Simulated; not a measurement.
# 1T-SbSeBr bilayer: electron bands

1T-SbSeBr bilayer, a = 4.016 Å in the plane. These bands were computed with PBE (a plane-wave cutoff of 420 eV and 12 × 12 × 1 k-points). Zero is the top of the valence band.

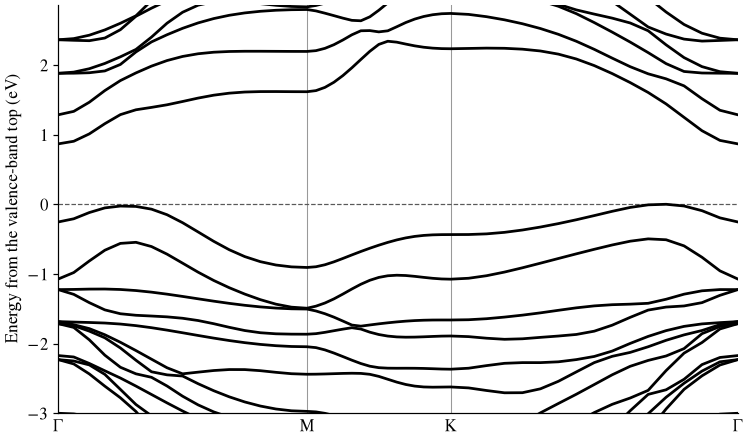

On the lines shown, the highest filled state is between Γ and K (about 25 % of the way from Γ), the lowest empty one at Γ. The gap between them is 0.87 eV and indirect; the smallest vertical gap is 1.11 eV, between Γ and K (about 6 % of the way from Γ). Spin–orbit coupling is left out.

```
point  highest filled (eV)  lowest empty (eV)  difference (eV)
    Γ                −0.25               0.87             1.12
    M                −0.91               1.62             2.52
    K                −0.44               2.23             2.67
```

Measured cost: 16 s on 4 threads of Intel Xeon 6975P-C (Granite Rapids), shared host (SCF, bands and DOS, PBE-D3(BJ), SbSeBr, 6 atoms, k-mesh 12×12×1, cutoff 420 eV).
